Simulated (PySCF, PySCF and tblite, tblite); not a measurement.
# C9H12O: conformers and averaged spectra, part 2 of 4

PySCF and tblite. Atoms count from 0. Earlier steps stand in the parts before.

## (7) DFT optimisation, start 4: PBE0-D3(BJ)/def2-SVP

The job: settings as JSON, then the geometry in Å.

```
{"job": {"kind": "geom", "xc": "PBE0", "basis": "def2-SVP", "d3": "d3bj", "grid": 1, "maxiter": 40}, "charge": 0, "multiplicity": 1}
C     -3.754784     0.346358    -0.482524
C     -2.684332    -0.444137     0.257094
C     -1.295784     0.135829     0.010184
O     -0.363100    -0.647244     0.724958
C      0.791896    -0.066733     1.150546
C      0.945057     1.282603     1.449572
C      2.174511     1.758768     1.876055
C      3.256040     0.909415     2.009556
C      3.104654    -0.436421     1.711578
C      1.886726    -0.922541     1.286188
H     -4.736300    -0.081191    -0.296391
H     -3.570318     0.330549    -1.554440
H     -3.762917     1.382678    -0.151937
H     -2.880958    -0.431781     1.330122
H     -2.690216    -1.484528    -0.071122
H     -1.066058     0.113727    -1.064837
H     -1.258932     1.179424     0.354430
H      0.119211     1.970335     1.355169
H      2.279730     2.809412     2.104991
H      4.209602     1.290056     2.342638
H      3.942676    -1.110304     1.812022
H      1.750868    -1.966252     1.050116
```

What it wrote:

```text
step      E/eV     max force
  0    -11554.15437   0.8729
  1    -11554.23086   0.1537
  2    -11554.24446   0.2541
  3    -11554.24950   0.3861
  4    -11554.26592   0.1885
  5    -11554.27956   0.3187
  6    -11554.29134   0.4481
  7    -11554.30229   0.4613
  8    -11554.24432   1.1409
  9    -11554.30976   0.2307
 10    -11554.31927   0.1495
 11    -11554.32248   0.3162
 12    -11554.32457   0.3915
 13    -11554.32807   0.1425
 14    -11554.33455   0.1712
 15    -11554.33664   0.1735
 16    -11554.33881   0.1119
 17    -11554.34093   0.1156
 18    -11554.34170   0.0891
 19    -11554.34213   0.1501
 20    -11554.34254   0.1377
 21    -11554.34324   0.0757
 22    -11554.34360   0.1156
 23    -11554.34462   0.0763
 24    -11554.34520   0.0640
 25    -11554.34588   0.0476
 26    -11554.34623   0.0374
 27    -11554.34640   0.0312
 28    -11554.34666   0.0306
 29    -11554.34698   0.0266
 30    -11554.34716   0.0289
 31    -11554.34719   0.0193
```

Run time: 11 min. Hardware: 1 thread of Arm Neoverse V2, shared host; peak memory 0.87 GiB.

The energy fell by 0.193 eV, and the atoms moved 0.53 Å (root mean square).

## (8) Shieldings, conformer 1: PBE0/pcSseg-1 in chloroform

The job: settings as JSON, then the geometry in Å.

```
{"job": {"xc": "PBE0", "basis": "pcSseg-1", "solvent": "chloroform", "kind": "nmr", "pop": true}, "charge": 0, "multiplicity": 1}
C     -3.499194    -0.238379     0.075642
C     -2.096024    -0.193793     0.657208
C     -1.345304     1.062245     0.247921
O     -0.061386     1.147752     0.819522
C      0.970532     0.460613     0.284750
C      2.196566     0.582713     0.954424
C      3.324147    -0.072136     0.477954
C      3.254811    -0.860861    -0.672998
C      2.038033    -0.980139    -1.336758
C      0.895076    -0.328682    -0.869149
H     -3.480608    -0.242711    -1.026146
H     -4.094814     0.633817     0.391151
H     -4.037501    -1.140813     0.399337
H     -2.131322    -0.225637     1.758333
H     -1.525414    -1.083459     0.343932
H     -1.290024     1.151238    -0.853054
H     -1.882768     1.952308     0.610556
H      2.231725     1.205179     1.850248
H      4.271270     0.034447     1.012244
H      4.141912    -1.376914    -1.045419
H      1.965140    -1.593669    -2.238124
H     -0.044647    -0.445341    -1.410079
```

What it wrote:

```text
coarse grid: 18304 points
cycle   1  E = -424.7059957274  dE =  1.470e+00  |g| = 5.698e-01  |ddm| = 4.324e+00
cycle   2  E = -424.6855006077  dE =  2.050e-02  |g| = 6.828e-01  |ddm| = 1.082e+00
cycle   3  E = -424.7761447799  dE = -9.064e-02  |g| = 9.507e-02  |ddm| = 5.756e-01
cycle   4  E = -424.7777035649  dE = -1.559e-03  |g| = 3.604e-02  |ddm| = 9.147e-02
cycle   5  E = -424.7779879071  dE = -2.843e-04  |g| = 6.835e-03  |ddm| = 3.443e-02
cycle   6  E = -424.7779971074  dE = -9.200e-06  |g| = 2.848e-03  |ddm| = 8.422e-03
final grid: 176544 points
cycle   7  E = -424.8492410893  dE = -4.613e-05  |g| = 1.331e-02  |ddm| = 4.963e-02
cycle   8  E = -424.8491954333  dE =  4.566e-05  |g| = 2.031e-02  |ddm| = 2.562e-02
cycle   9  E = -424.8492783407  dE = -8.291e-05  |g| = 1.903e-03  |ddm| = 1.674e-02
cycle  10  E = -424.8492791712  dE = -8.306e-07  |g| = 2.439e-04  |ddm| = 1.967e-03
cycle  11  E = -424.8492791826  dE = -1.141e-08  |g| = 1.147e-04  |ddm| = 3.122e-04
cycle  12  E = -424.8492791858  dE = -3.145e-09  |g| = 4.062e-05  |ddm| = 1.269e-04
cycle  13  E = -424.8492791862  dE = -3.986e-10  |g| = 1.004e-05  |ddm| = 3.998e-05
converged SCF energy = -424.8492791862

GIAO shielding tensors (ppm)
atom      isotropic    diamagn.    paramagn.     s11        s22        s33       span
  0 C      174.586     244.316     -69.730    167.879    168.148    187.732     19.853
  1 C      162.771     250.706     -87.935    144.187    170.742    173.384     29.198
  2 C      116.058     248.457    -132.399     78.128    109.089    160.958     82.831
  3 O      205.224     400.872    -195.648    125.546    213.038    277.087    151.541
  4 C       21.024     253.724    -232.700    -66.633     12.784    116.921    183.554
  5 C       61.878     252.771    -190.892    -27.938     51.493    162.080    190.018
  6 C       48.793     253.459    -204.666    -61.708     34.047    174.038    235.746
  7 C       60.109     254.635    -194.525    -45.644     48.966    177.005    222.650
  8 C       49.199     252.824    -203.626    -62.197     35.324    174.469    236.665
  9 C       70.942     258.717    -187.775    -16.942     48.986    180.781    197.722
 10 H       30.430      28.748       1.682     25.627     28.989     36.676     11.049
 11 H       30.428      26.779       3.648     25.885     28.346     37.052     11.167
 12 H       30.054      26.419       3.635     25.684     27.018     37.461     11.778
 13 H       29.895      31.782      -1.887     24.738     29.635     35.311     10.573
 14 H       29.409      34.119      -4.710     23.787     30.631     33.809     10.022
 15 H       27.278      33.342      -6.064     24.268     27.179     30.385      6.117
 16 H       27.250      31.075      -3.825     21.936     28.313     31.500      9.564
 17 H       24.151      31.467      -7.316     20.130     24.006     28.317      8.186
 18 H       23.736      28.288      -4.552     20.293     24.529     26.385      6.092
 19 H       24.170      28.567      -4.397     20.862     25.334     26.313      5.450
 20 H       23.754      30.528      -6.774     20.158     24.114     26.990      6.832
 21 H       24.374      35.161     -10.787     19.569     23.578     29.975     10.406
```

It took 54 s on 1 thread of Arm Neoverse V2, shared host; peak memory 1.3 GiB.

This run: HOMO -6.43 eV, LUMO -0.25 eV; dipole 1.91 D.

The fields below are evaluated on a grid from the run's orbitals.

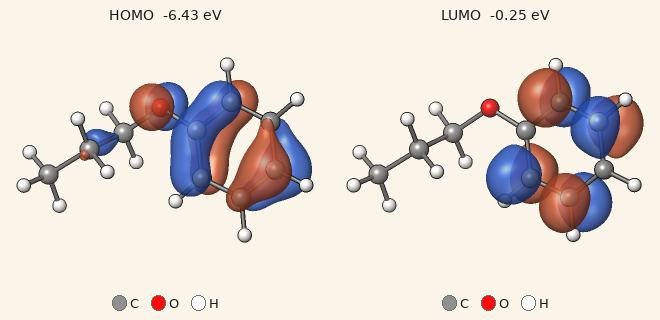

PBE0/pcSseg-1 orbitals near the gap, drawn at the value that encloses 70 % of each; the two colours are the two signs.

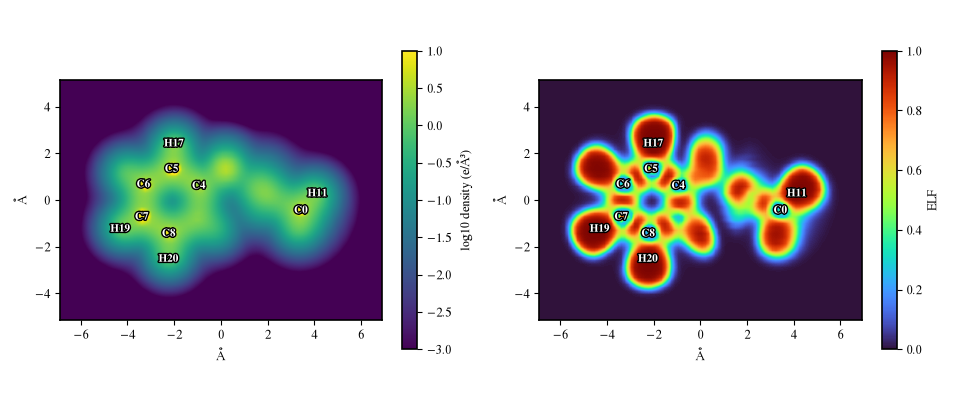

Density (left) and ELF (right) in a plane through or near 10 of the atoms.

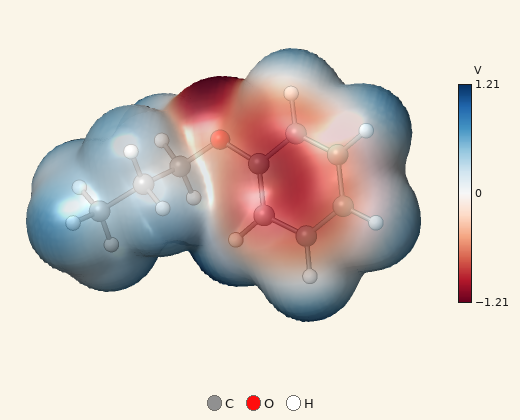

The potential that a unit positive charge feels on the 0.002 e/bohr³ surface, from -1.21 V near O3 to 1.08 V near H21.

## (9) Single-point energy, conformer 1: CAM-B3LYP/def2-SVPD in chloroform

The job, as its differences from that of step 8:

```diff
@@ -1,2 +1,2 @@
-{"job": {"xc": "PBE0", "basis": "pcSseg-1", "solvent": "chloroform", "kind": "nmr", "pop": true}, "charge": 0, "multiplicity": 1}
+{"job": {"xc": "CAM-B3LYP", "basis": "def2-SVPD", "solvent": "chloroform", "kind": "sp"}, "charge": 0, "multiplicity": 1}
 C     -3.499194    -0.238379     0.075642
```

What it wrote:

```text
coarse grid: 18304 points
cycle   1  E = -424.7275579740  dE =  1.698e+00  |g| = 5.437e-01  |ddm| = 1.919e+01
cycle   2  E = -424.7324265897  dE = -4.869e-03  |g| = 5.792e-01  |ddm| = 3.058e+00
cycle   3  E = -424.7923867320  dE = -5.996e-02  |g| = 7.922e-02  |ddm| = 1.002e+00
cycle   4  E = -424.7933710369  dE = -9.843e-04  |g| = 3.734e-02  |ddm| = 3.844e-01
cycle   5  E = -424.7936941195  dE = -3.231e-04  |g| = 6.053e-03  |ddm| = 1.967e-01
cycle   6  E = -424.7937020153  dE = -7.896e-06  |g| = 2.323e-03  |ddm| = 3.119e-02
final grid: 176544 points
cycle   7  E = -424.8867584089  dE = -5.281e-05  |g| = 4.778e-03  |ddm| = 2.345e-01
cycle   8  E = -424.8867569653  dE =  1.444e-06  |g| = 5.552e-03  |ddm| = 3.185e-02
cycle   9  E = -424.8867641458  dE = -7.181e-06  |g| = 5.840e-04  |ddm| = 1.690e-02
cycle  10  E = -424.8867642140  dE = -6.820e-08  |g| = 2.122e-04  |ddm| = 2.623e-03
cycle  11  E = -424.8867642239  dE = -9.873e-09  |g| = 5.576e-05  |ddm| = 7.402e-04
cycle  12  E = -424.8867642247  dE = -7.881e-10  |g| = 1.638e-05  |ddm| = 2.380e-04
converged SCF energy = -424.8867642247
```

It took 39 s on 1 thread of Arm Neoverse V2, shared host; peak memory 1.5 GiB.

Key values: HOMO -7.62 eV, LUMO 0.80 eV; dipole 1.87 D.

## (10) Shieldings, conformer 2: PBE0/pcSseg-1 in chloroform

The job: settings as JSON, then the geometry in Å.

```
{"job": {"xc": "PBE0", "basis": "pcSseg-1", "solvent": "chloroform", "kind": "nmr", "pop": false}, "charge": 0, "multiplicity": 1}
C      3.400789    -1.041329     0.170363
C      2.586895    -0.282069     1.205558
C      1.463029     0.533301     0.604535
O      0.568887    -0.346772    -0.034636
C     -0.511103     0.152741    -0.668511
C     -0.826931     1.514858    -0.734428
C     -1.976100     1.923593    -1.414765
C     -2.812990     0.998053    -2.029336
C     -2.490551    -0.359926    -1.960820
C     -1.352295    -0.782568    -1.288437
H      3.883515    -0.351390    -0.540340
H      2.756490    -1.719485    -0.407827
H      4.191698    -1.641689     0.643557
H      2.152795    -0.983071     1.938048
H      3.232061     0.406448     1.777022
H      0.935434     1.107114     1.389341
H      1.864321     1.261780    -0.126913
H     -0.188993     2.261809    -0.261508
H     -2.214156     2.989578    -1.458721
H     -3.709357     1.328168    -2.558105
H     -3.136478    -1.100424    -2.438740
H     -1.084017    -1.839073    -1.224360
```

What it wrote:

```text
coarse grid: 18304 points
cycle   1  E = -424.7073336347  dE =  1.476e+00  |g| = 5.757e-01  |ddm| = 4.315e+00
cycle   2  E = -424.6793837954  dE =  2.795e-02  |g| = 7.139e-01  |ddm| = 1.134e+00
cycle   3  E = -424.7791460821  dE = -9.976e-02  |g| = 9.898e-02  |ddm| = 6.303e-01
cycle   4  E = -424.7808488892  dE = -1.703e-03  |g| = 3.630e-02  |ddm| = 9.516e-02
cycle   5  E = -424.7811317566  dE = -2.829e-04  |g| = 7.461e-03  |ddm| = 3.408e-02
cycle   6  E = -424.7811424868  dE = -1.073e-05  |g| = 3.097e-03  |ddm| = 9.155e-03
cycle   7  E = -424.7811447701  dE = -2.283e-06  |g| = 6.923e-04  |ddm| = 3.305e-03
final grid: 176544 points
cycle   8  E = -424.8515379175  dE = -4.391e-05  |g| = 1.209e-02  |ddm| = 4.677e-02
cycle   9  E = -424.8515125044  dE =  2.541e-05  |g| = 1.707e-02  |ddm| = 2.035e-02
cycle  10  E = -424.8515683461  dE = -5.584e-05  |g| = 1.970e-03  |ddm| = 1.256e-02
cycle  11  E = -424.8515691886  dE = -8.425e-07  |g| = 2.044e-04  |ddm| = 2.012e-03
cycle  12  E = -424.8515691958  dE = -7.195e-09  |g| = 1.083e-04  |ddm| = 2.780e-04
cycle  13  E = -424.8515691987  dE = -2.899e-09  |g| = 3.756e-05  |ddm| = 1.203e-04
cycle  14  E = -424.8515691991  dE = -3.446e-10  |g| = 1.001e-05  |ddm| = 3.968e-05
converged SCF energy = -424.8515691991

GIAO shielding tensors (ppm)
atom      isotropic    diamagn.    paramagn.     s11        s22        s33       span
  0 C      171.973     246.142     -74.170    157.823    172.657    185.439     27.615
  1 C      159.078     247.162     -88.084    151.118    157.542    168.574     17.456
  2 C      116.470     249.123    -132.653     97.380    106.135    145.895     48.515
  3 O      207.372     403.664    -196.292    117.684    245.056    259.376    141.692
  4 C       20.050     252.390    -232.340    -64.366      8.150    116.366    180.732
  5 C       70.969     257.650    -186.682    -18.860     53.563    178.203    197.063
  6 C       48.848     252.967    -204.119    -62.500     34.767    174.278    236.779
  7 C       59.654     254.573    -194.919    -47.064     48.994    177.032    224.096
  8 C       49.143     253.242    -204.099    -61.255     34.495    174.189    235.444
  9 C       62.459     252.890    -190.430    -26.841     51.781    162.438    189.279
 10 H       30.472      28.335       2.137     26.591     28.301     36.524      9.932
 11 H       29.728      30.830      -1.103     24.173     30.112     34.898     10.724
 12 H       30.104      25.955       4.149     25.730     27.044     37.539     11.809
 13 H       29.378      31.059      -1.681     25.354     28.005     34.774      9.420
 14 H       29.654      28.647       1.007     24.605     28.081     36.274     11.669
 15 H       27.366      33.337      -5.970     22.402     28.225     31.472      9.070
 16 H       27.735      33.085      -5.350     22.772     28.761     31.673      8.901
 17 H       24.342      33.893      -9.552     19.595     23.674     29.756     10.161
 18 H       23.697      29.200      -5.503     20.123     24.194     26.775      6.652
 19 H       24.116      28.082      -3.967     20.785     25.275     26.286      5.502
 20 H       23.720      28.971      -5.252     20.203     24.452     26.504      6.301
 21 H       24.069      32.619      -8.550     19.881     23.856     28.470      8.589
```

It took 44 s on 1 thread of Arm Neoverse V2, shared host; peak memory 1.3 GiB.

In short: HOMO -6.47 eV, LUMO -0.26 eV; dipole 1.73 D.

## (11) Single-point energy, conformer 2: CAM-B3LYP/def2-SVPD in chloroform

The job, as its differences from that of step 10:

```diff
@@ -1,2 +1,2 @@
-{"job": {"xc": "PBE0", "basis": "pcSseg-1", "solvent": "chloroform", "kind": "nmr", "pop": false}, "charge": 0, "multiplicity": 1}
+{"job": {"xc": "CAM-B3LYP", "basis": "def2-SVPD", "solvent": "chloroform", "kind": "sp"}, "charge": 0, "multiplicity": 1}
 C      3.400789    -1.041329     0.170363
```

What it wrote:

```text
coarse grid: 18304 points
cycle   1  E = -424.7287664832  dE =  1.703e+00  |g| = 5.489e-01  |ddm| = 1.747e+01
cycle   2  E = -424.7306663874  dE = -1.900e-03  |g| = 5.974e-01  |ddm| = 2.855e+00
cycle   3  E = -424.7950433133  dE = -6.438e-02  |g| = 7.920e-02  |ddm| = 1.097e+00
cycle   4  E = -424.7960243042  dE = -9.810e-04  |g| = 3.773e-02  |ddm| = 4.068e-01
cycle   5  E = -424.7963543054  dE = -3.300e-04  |g| = 6.070e-03  |ddm| = 2.154e-01
cycle   6  E = -424.7963622349  dE = -7.930e-06  |g| = 2.277e-03  |ddm| = 2.630e-02
final grid: 176544 points
cycle   7  E = -424.8888605656  dE = -4.811e-05  |g| = 4.818e-03  |ddm| = 1.713e-01
cycle   8  E = -424.8888589797  dE =  1.586e-06  |g| = 5.633e-03  |ddm| = 3.076e-02
cycle   9  E = -424.8888662715  dE = -7.292e-06  |g| = 5.449e-04  |ddm| = 1.706e-02
cycle  10  E = -424.8888663316  dE = -6.007e-08  |g| = 2.102e-04  |ddm| = 1.788e-03
cycle  11  E = -424.8888663415  dE = -9.990e-09  |g| = 5.571e-05  |ddm| = 6.838e-04
cycle  12  E = -424.8888663423  dE = -7.667e-10  |g| = 1.519e-05  |ddm| = 2.535e-04
converged SCF energy = -424.8888663423
```

Run time: 40 s. Hardware: 1 thread of Arm Neoverse V2, shared host; peak memory 1.5 GiB.

Key values: HOMO -7.65 eV, LUMO 0.80 eV; dipole 1.69 D.

## (12) Shieldings, conformer 3: PBE0/pcSseg-1 in chloroform

The job: settings as JSON, then the geometry in Å.

```
{"job": {"xc": "PBE0", "basis": "pcSseg-1", "solvent": "chloroform", "kind": "nmr", "pop": false}, "charge": 0, "multiplicity": 1}
C      2.985932     0.063284     0.900895
C      2.179455     0.415465    -0.338177
C      1.323880    -0.737589    -0.837867
O      0.422166    -1.216399     0.135103
C     -0.711330    -0.534838     0.407806
C     -1.167086     0.579852    -0.305677
C     -2.369736     1.188942     0.057773
C     -3.125396     0.708151     1.121860
C     -2.666010    -0.404752     1.829979
C     -1.472316    -1.021624     1.479991
H      3.575224     0.923083     1.253162
H      3.684975    -0.764379     0.700235
H      2.324014    -0.253285     1.720680
H      1.537623     1.287749    -0.131980
H      2.848525     0.715242    -1.163243
H      0.787708    -0.466382    -1.764037
H      1.963667    -1.601132    -1.076669
H     -0.597428     0.981731    -1.143527
H     -2.713719     2.058246    -0.507447
H     -4.063103     1.193688     1.399709
H     -3.246303    -0.797682     2.668156
H     -1.098682    -1.893425     2.020076
```

What it wrote:

```text
coarse grid: 18304 points
cycle   1  E = -424.7041441850  dE =  1.471e+00  |g| = 5.760e-01  |ddm| = 4.323e+00
cycle   2  E = -424.6795368485  dE =  2.461e-02  |g| = 7.026e-01  |ddm| = 1.090e+00
cycle   3  E = -424.7759172393  dE = -9.638e-02  |g| = 9.820e-02  |ddm| = 5.883e-01
cycle   4  E = -424.7775661828  dE = -1.649e-03  |g| = 3.682e-02  |ddm| = 9.438e-02
cycle   5  E = -424.7778587059  dE = -2.925e-04  |g| = 7.095e-03  |ddm| = 3.498e-02
cycle   6  E = -424.7778681526  dE = -9.447e-06  |g| = 3.072e-03  |ddm| = 8.681e-03
final grid: 176544 points
cycle   7  E = -424.8495508946  dE = -4.552e-05  |g| = 1.359e-02  |ddm| = 5.161e-02
cycle   8  E = -424.8495021947  dE =  4.870e-05  |g| = 2.081e-02  |ddm| = 2.617e-02
cycle   9  E = -424.8495899205  dE = -8.773e-05  |g| = 1.943e-03  |ddm| = 1.700e-02
cycle  10  E = -424.8495908088  dE = -8.884e-07  |g| = 2.554e-04  |ddm| = 2.005e-03
cycle  11  E = -424.8495908220  dE = -1.319e-08  |g| = 1.088e-04  |ddm| = 3.248e-04
cycle  12  E = -424.8495908247  dE = -2.679e-09  |g| = 4.259e-05  |ddm| = 1.208e-04
cycle  13  E = -424.8495908251  dE = -4.377e-10  |g| = 1.053e-05  |ddm| = 4.207e-05
converged SCF energy = -424.8495908251

GIAO shielding tensors (ppm)
atom      isotropic    diamagn.    paramagn.     s11        s22        s33       span
  0 C      172.895     246.252     -73.357    159.233    173.063    186.388     27.155
  1 C      162.837     250.243     -87.406    147.606    167.591    173.312     25.706
  2 C      117.521     247.552    -130.032     85.812    114.348    152.402     66.591
  3 O      216.792     400.992    -184.200    125.056    245.034    280.285    155.228
  4 C       21.863     253.633    -231.769    -66.607     14.482    117.715    184.323
  5 C       70.341     258.043    -187.702    -18.756     48.033    181.745    200.501
  6 C       49.426     252.803    -203.377    -61.647     35.334    174.590    236.237
  7 C       60.076     254.558    -194.482    -45.609     48.808    177.029    222.639
  8 C       48.702     253.365    -204.664    -61.988     34.028    174.065    236.053
  9 C       61.468     252.540    -191.072    -28.910     51.170    162.144    191.054
 10 H       30.273      27.507       2.766     25.611     27.512     37.696     12.086
 11 H       30.433      28.054       2.379     26.685     27.407     37.205     10.520
 12 H       30.018      30.878      -0.860     24.276     30.927     34.850     10.573
 13 H       29.225      33.459      -4.234     23.591     30.080     34.003     10.412
 14 H       30.132      30.157      -0.024     24.860     28.552     36.985     12.125
 15 H       26.839      32.421      -5.582     23.601     26.167     30.750      7.149
 16 H       27.303      30.889      -3.586     22.480     26.796     32.633     10.153
 17 H       24.281      34.554     -10.272     19.741     23.246     29.856     10.115
 18 H       23.763      30.226      -6.463     20.196     24.216     26.877      6.681
 19 H       24.161      28.469      -4.308     20.867     25.364     26.252      5.385
 20 H       23.725      28.339      -4.614     20.294     24.453     26.428      6.133
 21 H       24.101      31.515      -7.414     20.177     23.752     28.375      8.197
```

Wall time 43 s (1 thread of Arm Neoverse V2, shared host); peak memory 1.3 GiB.

This run: HOMO -6.44 eV, LUMO -0.26 eV; dipole 1.84 D.

## (13) Single-point energy, conformer 3: CAM-B3LYP/def2-SVPD in chloroform

The job, as its differences from that of step 12:

```diff
@@ -1,2 +1,2 @@
-{"job": {"xc": "PBE0", "basis": "pcSseg-1", "solvent": "chloroform", "kind": "nmr", "pop": false}, "charge": 0, "multiplicity": 1}
+{"job": {"xc": "CAM-B3LYP", "basis": "def2-SVPD", "solvent": "chloroform", "kind": "sp"}, "charge": 0, "multiplicity": 1}
 C      2.985932     0.063284     0.900895
```

What it wrote:

```text
coarse grid: 18304 points
cycle   1  E = -424.7257082770  dE =  1.699e+00  |g| = 5.493e-01  |ddm| = 2.048e+01
cycle   2  E = -424.7289418761  dE = -3.234e-03  |g| = 5.920e-01  |ddm| = 3.230e+00
cycle   3  E = -424.7919200223  dE = -6.298e-02  |g| = 7.999e-02  |ddm| = 1.060e+00
cycle   4  E = -424.7929250967  dE = -1.005e-03  |g| = 3.748e-02  |ddm| = 3.974e-01
cycle   5  E = -424.7932510939  dE = -3.260e-04  |g| = 6.032e-03  |ddm| = 1.887e-01
cycle   6  E = -424.7932588452  dE = -7.751e-06  |g| = 2.336e-03  |ddm| = 3.180e-02
final grid: 176544 points
cycle   7  E = -424.8866864846  dE = -5.299e-05  |g| = 4.776e-03  |ddm| = 2.017e-01
cycle   8  E = -424.8866850497  dE =  1.435e-06  |g| = 5.562e-03  |ddm| = 3.762e-02
cycle   9  E = -424.8866922094  dE = -7.160e-06  |g| = 5.693e-04  |ddm| = 1.586e-02
cycle  10  E = -424.8866922742  dE = -6.479e-08  |g| = 2.207e-04  |ddm| = 2.194e-03
cycle  11  E = -424.8866922850  dE = -1.079e-08  |g| = 5.383e-05  |ddm| = 9.959e-04
cycle  12  E = -424.8866922857  dE = -7.097e-10  |g| = 1.756e-05  |ddm| = 2.673e-04
converged SCF energy = -424.8866922857
```

It took 40 s on 1 thread of Arm Neoverse V2, shared host; peak memory 1.5 GiB.

Key values: HOMO -7.62 eV, LUMO 0.80 eV; dipole 1.82 D.

(Continued in part 3 of 4.)
